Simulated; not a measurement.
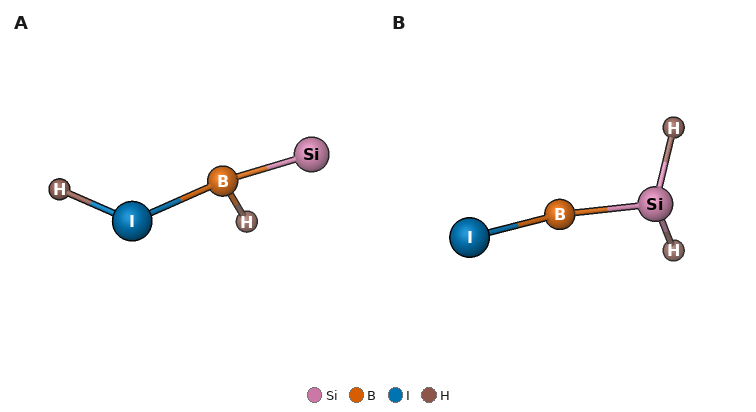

2 stationary structures of one formula. Geometries: PBE0-D4/def2-TZVP. Electronic energies: RHF-CCSD(T) (frozen core)/def2-TZVPP, without zero-point energy. No frequency run is at hand to confirm each as a minimum.

### Rank them by energy, lowest first.

B is lowest; A lies 50.3 kcal/mol above it.

Give E(B) − E(A) in kcal/mol at these levels too: RHF-CCSD(T) (frozen core)/def2-TZVPP; ωB97M-V/def2-TZVPP; PBE0-D4/def2-TZVPP; r2SCAN-D4/def2-TZVPP; PBE0-D4/def2-TZVP; B3LYP-D4/def2-TZVPP; PBE-D4/def2-TZVPP.

```tsv
level	E(B) − E(A) (kcal/mol)
RHF-CCSD(T) (frozen core)/def2-TZVPP	−50.3
ωB97M-V/def2-TZVPP	−48.6
PBE0-D4/def2-TZVPP	−47.3
r2SCAN-D4/def2-TZVPP	−49.0
PBE0-D4/def2-TZVP	−47.6
B3LYP-D4/def2-TZVPP	−50.2
PBE-D4/def2-TZVPP	−43.8
```

Timing: 14 timed runs behind this (inputs of 5 atoms) needed 1.1 to 18 s of wall time each (median 1.9 s), on 2 threads of Intel Xeon Platinum 8488C. The hosts were shared, so the times are rough. The program was a development build.
